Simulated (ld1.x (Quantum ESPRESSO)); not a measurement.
# Pseudopotential generation for Fe: PAW, PBEsol

Aim: build the potential from the settings below, then test how well it stands in for the atom: other configurations, scattering, ghost states and the plane-wave cutoff that it needs.

Program: ld1.x (Quantum ESPRESSO) 7.5. Reference atom: PBEsol, scalar-relativistic, spherical and spin-unpolarised. All values are calculated.

## (1) Starting point

Typed settings, in words:

| Property | Result |
| --- | --- |
| element | iron (Fe, Z = 26) |
| type | PAW |
| frozen core | [Ne] |
| valence charge | 16 |
| reference configuration | 3s2 3p6 3d6.5 4s1.5 4p0 |
| partial waves | 3s (bound): rcut 1.10, rcutus 1.35 bohr; 4s (bound): rcut 1.10, rcutus 1.35 bohr; 3p (bound): rcut 1.40, rcutus 1.60 bohr; 4p (bound, empty): rcut 1.40, rcutus 1.60 bohr; 3d (bound): rcut 0.70, rcutus 0.80 bohr; 3d channel at -0.05 Ry: rcut 0.70, rcutus 0.80 bohr |
| local potential | all-electron potential smoothed inside 0.95 bohr (lloc = -1) |
| core correction | Bessel-smoothed model core inside 0.45 bohr |
| augmentation charge | BESSEL, radius 0.65 bohr |

The nodes and maxima of the atom's own shells, from an earlier all-electron run, set the scale for the radii.

All-electron outer shells of the reference configuration (PBEsol, scalar-relativistic, ld1.x):

```tsv
shell	level (eV)	outermost node (bohr)	outermost maximum (bohr)
2s	-816.06	0.08	0.22
2p	-695.25	–	0.18
3s	-91.30	0.33	0.70
3p	-57.53	0.30	0.72
3d	-5.51	–	0.72
4s	-4.75	1.01	2.47
4p	-1.04	1.11	3.51
```

## (2) Generating the potential

Fe.in reads:

```
 &input
   title='Fe', zed=26., rel=1, dft='PBESOL', iswitch=3,
   config='[Ar] 3d6.5 4s1.5 4p0',
   nld=3, rlderiv=1.75, eminld=-9.0, emaxld=5.0, deld=0.04
 /
 &inputp
   pseudotype=3, lpaw=.true., tm=.true., lloc=-1, rcloc=0.95,
   nlcc=.true., new_core_ps=.true., rcore=0.45,
   which_augfun='BESSEL', rmatch_augfun=0.65,
   file_pseudopw='Fe.UPF', file_wfcaegen='ae.wfc', file_wfcncgen='nc.wfc', file_beta='beta', file_chi='chi', file_wfcusgen='us.wfc'
 /
6
3S  1  0   2.00   0.00  1.10  1.35  0.0
4S  2  0   1.50   0.00  1.10  1.35  0.0
3P  2  1   6.00   0.00  1.40  1.60  0.0
4P  3  1   0.00   0.00  1.40  1.60  0.0
3D  3  2   6.50   0.00  0.70  0.80  0.0
3D  3  2   0.00  -0.05  0.70  0.80  0.0
 &test
   configts(1)='3s2 3p6 3d6.5 4s1.5 4p0'
 /
```

Run with:

```bash
$ ld1.x < Fe.in > Fe.out
```

The output, Fe.out (without the banner and most projector matrices):

```text
     Program LD1 v.7.5
     --------------------------- All-electron run ----------------------------

     Fe
     scalar relativistic calculation

     atomic number is 26.00
     dft =PBESOL   lsd =0 sic =0 latt =0  beta=0.20 tr2=1.0E-14
     Exchange-correlation= PBESOL
                           (   1   4  10   8   0   0   0)
     mesh =1191 r(mesh) = 101.18024 a.u. xmin = -7.00 dx = 0.01250
     1 Ry =  13.60569312 eV, c = 137.03599908

     n l     nl                  e(Ry)          e(Ha)          e(eV)
     1 0     1S 1( 2.00)      -513.6996      -256.8498     -6989.2389
     2 0     2S 1( 2.00)       -59.9795       -29.9898      -816.0633
     2 1     2P 1( 6.00)       -51.0998       -25.5499      -695.2477
     3 0     3S 1( 2.00)        -6.7105        -3.3552       -91.3003
     3 1     3P 1( 6.00)        -4.2287        -2.1144       -57.5347
     3 2     3D 1( 6.50)        -0.4047        -0.2023        -5.5057
     4 0     4S 1( 1.50)        -0.3494        -0.1747        -4.7541
     4 1     4P 1( 0.00)        -0.0767        -0.0383        -1.0429

     final scf error:  7.3E-15 reached in  29 iterations

     Etot =   -2542.580272 Ry,   -1271.290136 Ha,  -34593.566918 eV

     Ekin =    2572.667348 Ry,    1286.333674 Ha,   35002.922445 eV
     Encl =   -6086.740743 Ry,   -3043.370372 Ha,  -82814.326675 eV
     Eh   =    1080.372364 Ry,     540.186182 Ha,   14699.214848 eV
     Exc  =    -108.879241 Ry,     -54.439620 Ha,   -1481.377536 eV

     normalization and overlap integrals

     s(1S/1S) =  1.000000  <r> =   0.0585  <r2> =    0.0046  r(max) =   0.0385
     s(2S/2S) =  1.000000  <r> =   0.2671  <r2> =    0.0843  r(max) =   0.2213
     s(2P/2P) =  1.000000  <r> =   0.2356  <r2> =    0.0682  r(max) =   0.1790
     s(3S/3S) =  1.000000  <r> =   0.8134  <r2> =    0.7647  r(max) =   0.6990
     s(3P/3P) =  1.000000  <r> =   0.8622  <r2> =    0.8789  r(max) =   0.7167
     s(3D/3D) =  1.000000  <r> =   1.2020  <r2> =    2.0097  r(max) =   0.7167
     s(4S/4S) =  1.000000  <r> =   3.0812  <r2> =   11.0972  r(max) =   2.4705
     s(4P/4P) =  1.000000  <r> =   4.7525  <r2> =   27.5235  r(max) =   3.5057

     ------------------------ End of All-electron run ------------------------

     --------------------- Generating PAW atomic setup --------------------

      Generating local potential from pseudized AE potential:
      Matching radius rcloc =   0.9500

      Local pseudo, rcloc= 0.944 Estimated cut-off energy=    27.83 Ry

      Computing core charge for nlcc:

       r > 0.45 : true rho core
      Core charge pseudized with two Bessel functions
      Integrated core pseudo-charge :   5.63
      Wfc-us  3S rcutus= 1.339  Estimated cut-off energy=    30.12 Ry
      Wfc-us  4S rcutus= 1.339  Estimated cut-off energy=    61.32 Ry
      Wfc-us  3P rcutus= 1.595  Estimated cut-off energy=    33.67 Ry
      Wfc-us  4P rcutus= 1.595  Estimated cut-off energy=    63.77 Ry
      Wfc-us  3D rcutus= 0.792  Estimated cut-off energy=   177.73 Ry
      Wfc-us  3D rcutus= 0.792  Estimated cut-off energy=   178.60 Ry

     Required augmentation: BESSEL   radius:    0.650000
     Suggested rho cutoff for augmentation: 230.26 Ry

     Estimated PAW energy = -326.256086 Ryd

     The PAW screened D coefficients
    11.31220     5.28475     0.00000     0.00000     0.00000     0.00000
     5.28475     2.06752     0.00000     0.00000     0.00000     0.00000
     0.00000     0.00000    -1.81214     0.85969     0.00000     0.00000
     0.00000     0.00000     0.85969     0.31886     0.00000     0.00000
     0.00000     0.00000     0.00000     0.00000    -2.03847    -1.75391
     0.00000     0.00000     0.00000     0.00000    -1.75391    -1.50891

     The PAW descreened D coefficients (US)
     2.75660    -1.28705     0.00000     0.00000     0.00000     0.00000
    -1.28705    -1.17333     0.00000     0.00000     0.00000     0.00000
     0.00000     0.00000    15.87331    -2.06526     0.00000     0.00000
     0.00000     0.00000    -2.06526    -2.43451     0.00000     0.00000
     0.00000     0.00000     0.00000     0.00000     0.06412     0.07407
     0.00000     0.00000     0.00000     0.00000     0.07407     0.08035

     ------------------- End of pseudopotential generation -------------------

     [... the all-electron block is printed once more ...]


     Computing logarithmic derivative in   1.75185
     Computing logarithmic derivative in   1.75185
     Computing the partial wave expansion
     R is outside the sphere for l=    0 j= 0.00
     R is outside the sphere for l=    0 j= 0.00
     R is outside the sphere for l=    1 j= 0.00
     R is outside the sphere for l=    1 j= 0.00
     R is outside the sphere for l=    2 j= 0.00
     R is outside the sphere for l=    2 j= 0.00

     ---------------------- Testing the pseudopotential ----------------------

     Fe
     scalar relativistic calculation

     atomic number is 26.00   valence charge is 16.00
     dft = SLA  PW   PSX  PSC   lsd =0 sic =0 latt =0  beta=0.20 tr2=1.0E-14
     mesh =1191 r(mesh) = 101.18024 xmin = -7.00 dx = 0.01250

     n l     nl             e AE (Ry)        e PS (Ry)    De AE-PS (Ry)
     1 0     3S   1( 2.00)       -6.71045       -6.71044       -0.00001
     2 1     3P   1( 6.00)       -4.22872       -4.22871       -0.00001
     3 2     3D   1( 6.50)       -0.40466       -0.40464       -0.00002
     2 0     4S   1( 1.50)       -0.34942       -0.34942       -0.00000
     3 1     4P   1( 0.00)       -0.07665       -0.07665        0.00000

     eps = 4.4E-15  iter = 11

     Etot =   -2542.580272 Ry,   -1271.290136 Ha,  -34593.566918 eV
     Etotps =  -326.255974 Ry,    -163.127987 Ha,   -4438.938667 eV

     Ekin =     280.235051 Ry,     140.117526 Ha,    3812.792107 eV
     Encl =    -710.897263 Ry,    -355.448631 Ha,   -9672.250002 eV
     Ehrt =     213.285543 Ry,     106.642771 Ha,    2901.897644 eV
     Ecxc =    -108.879305 Ry,     -54.439653 Ha,   -1481.378415 eV
     (Ecc =     -24.374698 Ry,     -12.187349 Ha,    -331.634655 eV)

     ---------------------- End of pseudopotential test ----------------------
```

Wall time 0.83 s (1 thread of Neoverse-V2, shared host). (Generation and the later configuration tests together.)

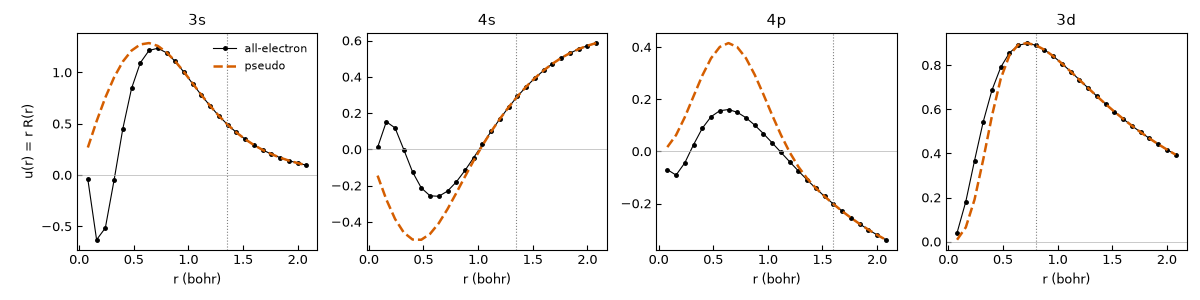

Bound waves of the atom and their pseudo partners (3s, 4s, 4p, 3d), with the matching radii dotted. The curves join 26 sampled radii, too few to resolve the innermost nodes.

## (3) Transferability test

Fe.test.in reads:

```
 &input
   title='Fe', zed=26., rel=1, dft='PBESOL', iswitch=2,
   config='[Ar] 3d6.5 4s1.5 4p0'
 /
 &test
   file_pseudo='Fe.UPF', nconf=8,
   configts(1)='3s2 3p6 3d6.5 4s1.5 4p0',
   configts(2)='3s2 3p6 3d6 4s2 4p0',
   configts(3)='3s2 3p6 3d6 4s1 4p0',
   configts(4)='3s2 3p6 3d6 4s0 4p0',
   configts(5)='3s2 3p6 3d6 4s0 4p2',
   configts(6)='3s2 3p6 3d7 4s1 4p0',
   configts(7)='3s2 3p6 3d6 4s1 4p1',
   configts(8)='3s2 3p6 3d4 4s0 4p0'
 /
```

Run with:

```bash
$ ld1.x < Fe.test.in > Fe.test.out
```

Fe.test.out, the pseudopotential blocks:

```text
     ---------------------- Testing the pseudopotential ----------------------

     Fe
     scalar relativistic calculation

     atomic number is 26.00   valence charge is 16.00
     dft =SLA  PW   PSX  PSC   lsd =0 sic =0 latt =0  beta=0.20 tr2=1.0E-14
     mesh =1191 r(mesh) = 101.18024 xmin = -7.00 dx = 0.01250

     n l     nl             e AE (Ry)        e PS (Ry)    De AE-PS (Ry)
     1 0     3S   1( 2.00)       -6.71045       -6.71044       -0.00001
     2 1     3P   1( 6.00)       -4.22872       -4.22871       -0.00001
     3 2     3D   1( 6.50)       -0.40466       -0.40464       -0.00002
     2 0     4S   1( 1.50)       -0.34942       -0.34942       -0.00000
     3 1     4P   1( 0.00)       -0.07665       -0.07665        0.00000

     eps = 5.8E-15  iter = 10

     Etot =   -2542.580272 Ry,   -1271.290136 Ha,  -34593.566918 eV
     Etotps =  -326.255974 Ry,    -163.127987 Ha,   -4438.938663 eV

     Ekin =     280.235053 Ry,     140.117527 Ha,    3812.792139 eV
     Encl =    -710.897265 Ry,    -355.448633 Ha,   -9672.250031 eV
     Ehrt =     213.285543 Ry,     106.642771 Ha,    2901.897645 eV
     Ecxc =    -108.879305 Ry,     -54.439653 Ha,   -1481.378416 eV
     (Ecc =     -24.374698 Ry,     -12.187349 Ha,    -331.634655 eV)

     ---------------------- End of pseudopotential test ----------------------
```

7 tests gave no usable energy difference (3s2 3p6 3d6 4s2 4p0; 3s2 3p6 3d6 4s1 4p0; 3s2 3p6 3d6 4s0 4p0; 3s2 3p6 3d6 4s0 4p2; others); the test run stopped with "negative rho".

## (4) Logarithmic derivatives

Taken from the files of the generation run. The phase is arctan(r·u′/u) with u = r·R, unwrapped, with energies in Ry. A pole is an energy at which the radial function vanishes at the test radius. The pseudo phase is shifted by a multiple of π to meet the all-electron one at the reference energy. Levels narrower than the energy grid can be missing from the poles. Left out: p, where the overlap operator is not positive , so their phases aren't trusted. The last column is the largest difference on the grid between −1 and +1 Ry.

| channel | radius (bohr) | reference (Ry) | poles AE | poles PS | window around the reference with phases within 0.05 rad (Ry) | largest difference near zero (rad) |
| --- | --- | --- | --- | --- | --- | --- |
| s | 1.75 | -0.35 | -6.50 | -6.50 | the whole range | 0.000 |
| d | 1.75 | -0.40 | 0.35 | 0.35 | the whole range | 0.000 |

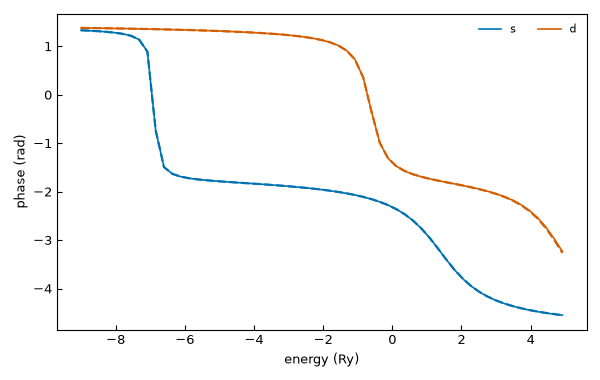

All-electron (solid) and pseudo (dashed) phases against energy.

## (5) Cutoff and ghost test in a Bessel basis

This step uses the generator's waves and projectors in a separate script. Basis: spherical Bessel functions vanishing at 20 bohr, q² up to the cutoff; potential fixed at the reference.

No cutoffs are read. The overlap operator is not positive in p (lowest eigenvalue -1.296), so the test is not defined there. The ghost test is not conclusive.

## (6) Summary of results

```
                                                quantity                        value
                                                 cutoffs               not determined
                                            bound ghosts               not determined
                                     configuration tests  no usable energy difference
largest phase difference near zero energy, channels read                    0.000 rad
         lowest eigenvalue of the overlap (Bessel basis)                   -1.296 (p)
```

In words: The overlap operator is not positive definite in p, so a plane-wave run would break down once the basis is large enough. The test run broke off, so later configurations gave nothing; no test gave an energy difference. No cutoffs are read. Ghosts could not be judged. Near zero energy the phases of the channels with partial waves that could be evaluated agree within 0.001 rad. All of this concerns the isolated atom, not yet a solid.
